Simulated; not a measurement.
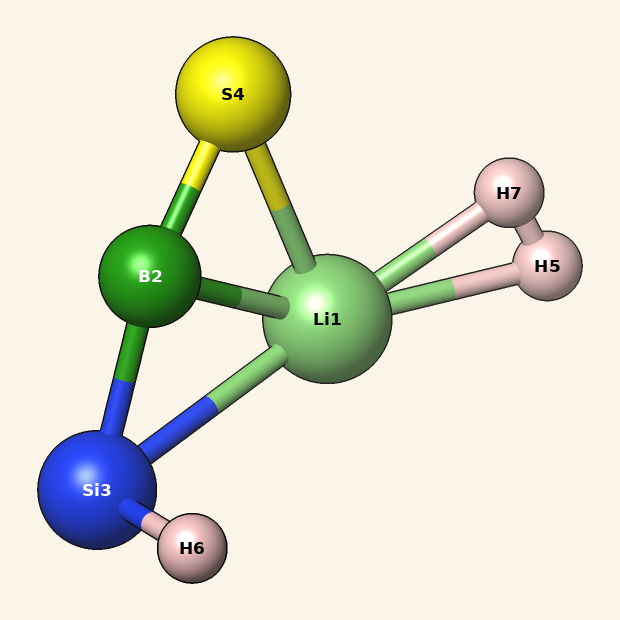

State: charge −1, singlet. Computed geometry: PBE0-D4/def2-TZVPD optimisation. No frequency run is at hand to confirm it as a minimum.

### How are the neighbours of atom 3 arranged?

Si3 has 3 neighbours (Li1 at 2.68, B2 at 1.89, H6 at 1.54 Å); the arrangement is trigonal pyramidal.

### What is the dihedral angle Si3–Li1–B2–S4?

173° in size, that is anti.

Cost: the PBE0-D4/def2-TZVPD run behind this (7 atoms in its input) needed 83 s of wall time on 2 threads of Arm Neoverse V2. The host was shared, so the time is rough. The program was a development build.
